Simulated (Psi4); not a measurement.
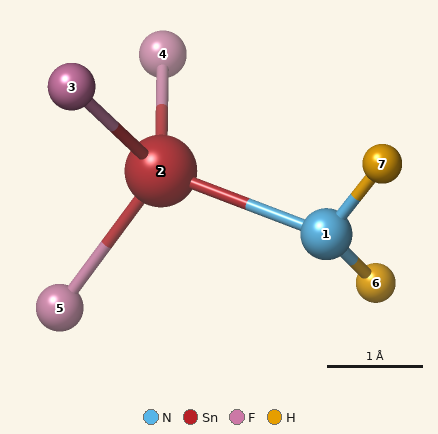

Fig. 1: The structure (ball-and-stick view, seen at a tilt; atoms are numbered from 1 in the order of the input). Sticks mark near contacts.

**Property calculation of SnNH2F3**

The run: property calculation of SnNH2F3. Method and program: PBE0/def2-TZVPP, RKS, dispersion D4, core potentials def2 (Psi4 1.11).

The geometry was optimised with PBE0/def2-TZVP.

## Input (input.in)
```
memory 5500 mb

molecule {
  0 1
  N     -0.442995     1.080549     0.633421
  Sn     0.385072    -0.503782    -0.221505
  F      0.856341    -1.785299     1.083773
  F     -0.645971    -1.462277    -1.493041
  F      1.955059    -0.007071    -1.147033
  H     -0.678094     1.805964    -0.033152
  H     -1.272248     0.848199     1.166494
  symmetry c1
}

set reference rks
set scf_type df
set dft_radial_points 99
set dft_spherical_points 590

energy_value, wavefunction = energy('pbe0-d4/def2-TZVPP', return_wfn=True)
oeprop(wavefunction, 'DIPOLE', 'MULLIKEN_CHARGES', 'LOWDIN_CHARGES', 'WIBERG_LOWDIN_INDICES', title='PBE0-D4')
print_variables()
```

Launched with:
```bash
psi4 -n 2 input.in input.out
```

## Log
```
Psi4 1.11 release

   => Loading Basis Set <=

    Name: DEF2-TZVPP
    Role: ORBITAL
    Keyword: BASIS

    !!!  WARNING: ECP capability is in beta. Please check occupations closely.  !!!

   => PBE0-D4(BJ,EEQ)ATM: Empirical Dispersion <=

        a1 =       0.400856
        a2 =       5.029288
       alp =      16.000000
        s6 =       1.000000
        s8 =       1.200655
        s9 =       1.000000
        ga =       3.000000
        gc =       2.000000
        wf =       6.000000

         ---------------------------------------------------------
                                   SCF
                              RKS Reference
                        2 Threads,   5245 MiB Core
         ---------------------------------------------------------

  ==> Geometry <==

    Molecular point group: c1
    Full point group: C1

    Geometry (in Angstrom), charge = 0, multiplicity = 1:

       Center              X                  Y                   Z               Mass
    ------------   -----------------  -----------------  -----------------  -----------------
         N           -0.853234290840     1.621881259094     0.872458130778    14.003074004430
         SN          -0.025167290840     0.037550259094     0.017532130778   119.902201630000
         F            0.446101709160    -1.243966740906     1.322810130778    18.998403162730
         F           -1.056210290840    -0.920944740906    -1.254003869222    18.998403162730
         F            1.544819709160     0.534261259094    -0.907995869222    18.998403162730
         H           -1.088333290840     2.347296259094     0.205885130778     1.007825032230
         H           -1.682487290840     1.389531259094     1.405531130778     1.007825032230

  Running in c1 symmetry.

  Rotational constants: A =      0.09724  B =      0.09291  C =      0.08949 [cm^-1]
  Rotational constants: A =   2915.19800  B =   2785.39662  C =   2682.99029 [MHz]
  Nuclear repulsion =  305.490769064578160

  Charge       = 0
  Multiplicity = 1
  Electrons    = 58
  Nalpha       = 29
  Nbeta        = 29

  ==> Algorithm <==

  SCF Algorithm Type is DF.
  DIIS enabled.
  MOM disabled.
  Fractional occupation disabled.
  Guess Type is SAD.
  Energy threshold   = 1.00e-06
  Density threshold  = 1.00e-06
  Integral threshold = 1.00e-12

  ==> Primary Basis <==

  Basis Set: DEF2-TZVPP
    Blend: DEF2-TZVPP
    Number of shells: 72
    Number of basis functions: 202
    Number of Cartesian functions: 233
    Spherical Harmonics?: true
    Max angular momentum: 3

  Core potential: DEF2-TZVPP
    Number of shells: 4
    Number of ECP primitives: 18
    Number of ECP core electrons: 28
    Max angular momentum: 3

  ==> DFT Potential <==

   => LibXC <=

    Version 7.1.2

   => Composite Functional: PBE0-D4BJEEQATM <=

    PBE0-d4bjeeqatm Hyb-GGA Exchange-Correlation Functional

    Deriv               =              1
    GGA                 =           TRUE
    Meta                =          FALSE

    Exchange Hybrid     =           TRUE
    MP2 Hybrid          =          FALSE

   => Exchange Functionals <=

    0.7500   Perdew, Burke & Ernzerhof

   => Exact (HF) Exchange <=

    0.2500               HF

   => Correlation Functionals <=

    1.0000   Perdew, Burke & Ernzerhof

   => LibXC Density Thresholds  <==

    XC_HYB_GGA_XC_PBEH:  1.00E-15

   => Molecular Quadrature <=

    Radial Scheme          =       TREUTLER
    Pruning Scheme         =           NONE
    Nuclear Scheme         =       TREUTLER

    Blocking Scheme        =         OCTREE
    BS radius alpha        =              1
    Pruning alpha          =              1
    Radial Points          =             99
    Spherical Points       =            590
    Total Points           =         392003
    Total Blocks           =           2816
    Max Points             =            256
    Max Functions          =            186
    Weights Tolerance      =       1.00E-15

   => Loading Basis Set <=

    Name: (DEF2-TZVPP AUX)
    Role: JKFIT
    Keyword: DF_BASIS_SCF

  ==> Integral Setup <==

  DFHelper Memory: AOs need 0.169 GiB; user supplied 2.433 GiB.
  SCF_SUBTYPE=INCORE selected. In-core MEM_DF algorithm will be used.
  Using in-core AOs.

  ==> MemDFJK: Density-Fitted J/K Matrices <==

    J tasked:                   Yes
    K tasked:                   Yes
    wK tasked:                   No
    Memory [MiB]:              2491
    Algorithm:                 Core
    Schwarz Cutoff:           1E-12
    Mask sparsity (%):       8.4747
    Fitting Condition:        1E-10

   => Auxiliary Basis Set <=

  Basis Set: (DEF2-TZVPP AUX)
    Blend: DEF2-UNIVERSAL-JKFIT
    Number of shells: 158
    Number of basis functions: 562
    Number of Cartesian functions: 721
    Spherical Harmonics?: true
    Max angular momentum: 5

  Cached 100.0% of DFT collocation blocks in 1.409 [GiB].

  Minimum eigenvalue in the overlap matrix is 1.0368588623E-03.
  Reciprocal condition number of the overlap matrix is 1.5959270525E-04.
    Using symmetric orthogonalization.

  ==> Pre-Iterations <==

  SCF Guess: Superposition of Atomic Densities via on-the-fly atomic UHF (no occupation information).

 WARNING: Atomic UHF is not converging! Try casting from a smaller basis or call Rob at CCMST.
   -------------------------
    Irrep   Nso     Nmo
   -------------------------
     A        202     202
   -------------------------
    Total     202     202
   -------------------------

  ==> Iterations <==

                           Total Energy        Delta E     RMS |[F,P]|

   @DF-RKS iter SAD:  -567.68620956893722   -5.67686e+02   0.00000e+00
   @DF-RKS iter   1:  -569.28796422890264   -1.60175e+00   5.41124e-03 ADIIS/DIIS
   @DF-RKS iter   2:  -568.88641009377307    4.01554e-01   7.04257e-03 ADIIS/DIIS
   @DF-RKS iter   3:  -569.69723024036659   -8.10820e-01   1.02359e-03 ADIIS/DIIS
   @DF-RKS iter   4:  -569.71266669841168   -1.54365e-02   2.61050e-04 ADIIS/DIIS
   @DF-RKS iter   5:  -569.71311947962181   -4.52781e-04   1.66440e-04 ADIIS/DIIS
   @DF-RKS iter   6:  -569.71348198537294   -3.62506e-04   2.14311e-05 DIIS
   @DF-RKS iter   7:  -569.71348844561771   -6.46024e-06   4.47885e-06 DIIS
   @DF-RKS iter   8:  -569.71348863743162   -1.91814e-07   2.65302e-06 DIIS
   @DF-RKS iter   9:  -569.71348872712269   -8.96911e-08   4.25340e-07 DIIS
  Energy and wave function converged.

  ==> Post-Iterations <==

   Electrons on quadrature grid:
      Ntotal   =   57.9999899907 ; deviation = -1.001e-05

    Orbital Energies [Eh]
    ---------------------

    Doubly Occupied:

       1A    -24.757339     2A    -24.757326     3A    -24.754051
       4A    -14.426592     5A     -5.214104     6A     -3.549245
       7A     -3.548716     8A     -3.546233     9A     -1.218786
      10A     -1.217131    11A     -1.203861    12A     -1.116452
      13A     -1.113155    14A     -1.112979    15A     -1.083630
      16A     -1.081874    17A     -0.907213    18A     -0.574825
      19A     -0.544347    20A     -0.477438    21A     -0.471673
      22A     -0.469031    23A     -0.433183    24A     -0.432552
      25A     -0.427493    26A     -0.425052    27A     -0.423398
      28A     -0.419094    29A     -0.335548

    Virtual:

      30A     -0.089340    31A      0.013134    32A      0.014247
      33A      0.030106    34A      0.078781    35A      0.090999
      36A      0.136790    37A      0.148565    38A      0.169755
      39A      0.189909    40A      0.225968    41A      0.236737
      42A      0.285786    43A      0.289218    44A      0.329155
      45A      0.342942    46A      0.410314    47A      0.420996
      48A      0.454561    49A      0.468835    50A      0.526284
      51A      0.557498    52A      0.589480    53A      0.589603
      54A      0.622872    55A      0.630904    56A      0.645706
      57A      0.657014    58A      0.662920    59A      0.685753
      60A      0.727201    61A      0.734423    62A      0.749578
      63A      0.755840    64A      0.787129    65A      0.796227
      66A      0.878757    67A      0.898702    68A      0.932961
      69A      0.949460    70A      0.952637    71A      0.969936
      72A      0.979766    73A      0.997682    74A      1.032615
      75A      1.043306    76A      1.065492    77A      1.083336
      78A      1.085182    79A      1.167276    80A      1.212755
      81A      1.247074    82A      1.266012    83A      1.267247
      84A      1.499427    85A      1.520366    86A      1.565673
      87A      1.599504    88A      1.608786    89A      1.944497
      90A      1.971108    91A      1.971410    92A      1.997861
      93A      2.008989    94A      2.019777    95A      2.041957
      96A      2.091908    97A      2.097086    98A      2.126636
      99A      2.140212   100A      2.142633   101A      2.179921
     102A      2.183606   103A      2.250410   104A      2.305885
     105A      2.473044   106A      2.501502   107A      2.501590
     108A      2.511033   109A      2.527329   110A      2.545070
     111A      2.599688   112A      2.633577   113A      2.670154
     114A      2.676292   115A      2.804716   116A      2.934087
     117A      3.105166   118A      3.160147   119A      3.185540
     120A      3.258432   121A      3.265331   122A      3.268042
     123A      3.282338   124A      3.300778   125A      3.300943
     126A      3.311232   127A      3.345001   128A      3.378075
     129A      3.509735   130A      3.539093   131A      3.626103
     132A      3.643531   133A      3.759585   134A      3.798396
     135A      3.805339   136A      3.919676   137A      3.921476
     138A      3.952795   139A      3.996371   140A      4.081203
     141A      4.123082   142A      4.188106   143A      4.223239
     144A      4.363122   145A      4.467401   146A      4.537136
     147A      4.756161   148A      4.779359   149A      4.968791
     150A      5.388926   151A      5.439350   152A      5.468600
     153A      5.656786   154A      5.669697   155A      5.914401
     156A      6.374191   157A      6.431765   158A      6.869708
     159A      6.874499   160A      6.875242   161A      6.887898
     162A      6.890565   163A      6.890846   164A      6.891574
     165A      6.892652   166A      6.894863   167A      6.895209
     168A      6.896259   169A      6.898047   170A      6.903481
     171A      6.903917   172A      6.915557   173A      6.918265
     174A      6.922900   175A      6.923013   176A      6.934401
     177A      6.940270   178A      6.941090   179A      8.280845
     180A      8.296322   181A      8.296832   182A      8.323134
     183A      8.329086   184A      8.353160   185A      8.468892
     186A      8.489610   187A      8.490541   188A      8.504354
     189A      8.511086   190A      8.515573   191A      8.736156
     192A      8.748057   193A      8.750353   194A     32.316240
     195A     36.648592   196A     36.945670   197A     36.962586
     198A     37.117478   199A     56.915454   200A     56.995518
     201A     57.035287   202A    113.680881

    Final Occupation by Irrep:
              A
    DOCC [    29 ]
    NA   [    29 ]
    NB   [    29 ]

  @DF-RKS Final Energy:  -569.71348872712269

   => Energetics <=

    Nuclear Repulsion Energy =            305.4907690645781599
    One-Electron Energy =               -1479.6959000242877664
    Two-Electron Energy =                 647.7637998512481090
    DFT Exchange-Correlation Energy =     -43.2680640365644109
    Empirical Dispersion Energy =          -0.0040935820968792
    VV10 Nonlocal Energy =                  0.0000000000000000
    Total Energy =                       -569.7134887271226944

Computation Completed

Properties will be evaluated at   0.000000,   0.000000,   0.000000 [a0]

Properties computed using the SCF density matrix

 Multipole Moments:

 ------------------------------------------------------------------------------------
     Multipole            Electronic (a.u.)      Nuclear  (a.u.)        Total (a.u.)
 ------------------------------------------------------------------------------------

 L = 1.  Multiply by 2.5417464519 to convert [e a0] to [Debye]
 Dipole X            :          0.6712395           -1.6719179           -1.0006784
 Dipole Y            :         -1.2939523            2.3437329            1.0497806
 Dipole Z            :         -0.6997522            1.0424175            0.3426653
 Magnitude           :                                                    1.4902403

 ------------------------------------------------------------------------------------

	total time  =         18 seconds =       0.30 minutes

Properties will be evaluated at   0.000000,   0.000000,   0.000000 [a0]

Properties computed using the PBE0-D4 density matrix

 Multipole Moments:

 ------------------------------------------------------------------------------------
     Multipole            Electronic (a.u.)      Nuclear  (a.u.)        Total (a.u.)
 ------------------------------------------------------------------------------------

 L = 1.  Multiply by 2.5417464519 to convert [e a0] to [Debye]
 Dipole X            :          0.6712395           -1.6719179           -1.0006784
 Dipole Y            :         -1.2939523            2.3437329            1.0497806
 Dipole Z            :         -0.6997522            1.0424175            0.3426653
 Magnitude           :                                                    1.4902403

 ------------------------------------------------------------------------------------
  Mulliken Charges: (a.u.)
   Center  Symbol    Alpha    Beta     Spin     Total
       1     N     3.75853  3.75853  0.00000 -0.51706
       2    SN    10.23234 10.23234  0.00000  1.53532
       3     F     4.72708  4.72708  0.00000 -0.45417
       4     F     4.72676  4.72676  0.00000 -0.45353
       5     F     4.72709  4.72709  0.00000 -0.45418
       6     H     0.41409  0.41409  0.00000  0.17183
       7     H     0.41411  0.41411  0.00000  0.17179

   Total alpha = 29.00000, Total beta = 29.00000, Total charge =  0.00000

  Lowdin Charges: (a.u.)
   Center  Symbol    Alpha    Beta     Spin     Total
       1     N     3.48331  3.48331  0.00000  0.03338
       2    SN    10.62121 10.62121  0.00000  0.75758
       3     F     4.61146  4.61146  0.00000 -0.22292
       4     F     4.61609  4.61609  0.00000 -0.23219
       5     F     4.61147  4.61147  0.00000 -0.22294
       6     H     0.52823  0.52823  0.00000 -0.05646
       7     H     0.52823  0.52823  0.00000 -0.05646

  Total alpha = 29.00000, Total beta = 29.00000, Total charge = -0.00000

  Wiberg Bond Indices using Orthogonal Lowdin Orbitals:

  Irrep: 1 Size: 7 x 7

                 1                   2                   3                   4                   5

    1     0.00000000000000     1.24273900731970     0.03568086121158     0.04163059592776     0.03569325762121
    2     1.24273900731970     0.00000000000000     1.36485508056174     1.35064675057612     1.36482683914808
    3     0.03568086121158     1.36485508056174     0.00000000000000     0.02967407131540     0.02681244236797
    4     0.04163059592776     1.35064675057612     0.02967407131540     0.00000000000000     0.02965890403358
    5     0.03569325762121     1.36482683914808     0.02681244236797     0.02965890403358     0.00000000000000
    6     1.18272527885988     0.14169411403696     0.00590567990695     0.00498636187003     0.00378587310057
    7     1.18273652629327     0.14168390268787     0.00378333545400     0.00498454587567     0.00590868633948

                 6                   7

    1     1.18272527885988     1.18273652629327
    2     0.14169411403696     0.14168390268787
    3     0.00590567990695     0.00378333545400
    4     0.00498636187003     0.00498454587567
    5     0.00378587310057     0.00590868633948
    6     0.00000000000000     0.13481781370073
    7     0.13481781370073     0.00000000000000

  Atomic Valences:

 #  #
 Irrep: 1
      1:    3.721205527233405
      2:    5.606445694330465
      3:    1.466711470817640
      4:    1.461581229598556
      5:    1.466686002610891
      6:    1.473915121475133
      7:    1.473914810351026

  Variable Map:
  ----------------------------------------------------------------------------
  "CURRENT ENERGY"                                  =>    -569.713488727123
  "CURRENT REFERENCE ENERGY"                        =>    -569.713488727123
  "DD SOLVATION ENERGY"                             =>       0.000000000000
  "DFT FUNCTIONAL TOTAL ENERGY"                     =>    -569.709395145026
  "DFT TOTAL ENERGY"                                =>    -569.713488727123
  "DFT VV10 ENERGY"                                 =>       0.000000000000
  "DFT XC ENERGY"                                   =>     -43.268064036564
  "DISPERSION CORRECTION ENERGY"                    =>      -0.004093582097
  "GRID ELECTRONS ALPHA"                            =>      28.999994995349
  "GRID ELECTRONS BETA"                             =>      28.999994995349
  "GRID ELECTRONS TOTAL"                            =>      57.999989990698
  "NUCLEAR REPULSION ENERGY"                        =>     305.490769064578
  "ONE-ELECTRON ENERGY"                             =>   -1479.695900024288
  "PBE0-D4(BJ,EEQ)ATM DISPERSION CORRECTION ENERGY" =>      -0.004093582097
  "PCM POLARIZATION ENERGY"                         =>       0.000000000000
  "PE ENERGY"                                       =>       0.000000000000
  "SCF ITERATION ENERGY"                            =>    -569.713488727123
  "SCF ITERATIONS"                                  =>       9.000000000000
  "SCF TOTAL ENERGY"                                =>    -569.713488727123
  "TWO-ELECTRON ENERGY"                             =>     647.763799851248
  "XC GRID RADIAL POINTS"                           =>      99.000000000000
  "XC GRID SPHERICAL POINTS"                        =>     590.000000000000
  "XC GRID TOTAL POINTS"                            =>  392003.000000000000

  Array Variable Map:
  ----------------------------------------------------------------------------
  "CURRENT DIPOLE"                                  =>      -1.000678392259 ... 0.342665283334 1 by 3
  "PBE0-D4 DIPOLE"                                  =>      -1.000678392259 ... 0.342665283334 1 by 3
  "SCF DIPOLE"                                      =>      -1.000678392259 ... 0.342665283334 1 by 3
  "SCF TOTAL ENERGIES"                              =>    -567.686209568937 ... -569.713488727123 1 by 10

    Psi4 run time: 0:00:17.61
```

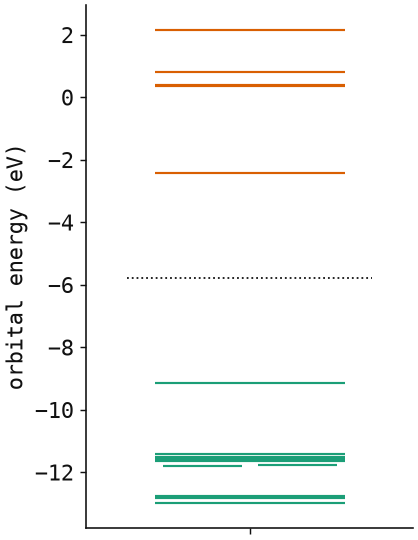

Fig. 2: Orbital energies near the frontier; the dotted line parts filled from empty levels, and levels within 0.02 eV of each other stand side by side. Highest filled −9.13 eV, lowest empty −2.43 eV, 6.70 eV apart.

## Key numbers

| quantity | value |
| --- | --- |
| outcome | converged |
| total energy | −569.713489 hartree |
| dispersion energy | −0.004094 hartree |
| basis functions | 202 |
| HOMO | −9.13 eV |
| LUMO | −2.43 eV |
| dipole moment | 3.79 D |
| hardware | 2 threads of Intel Xeon @ 2.50GHz (Skylake/Cascade Lake), 176 GiB of memory available, shared host |
| wall time | 20 s (CPU time 57 s) |
| peak memory | 1.9 GiB |
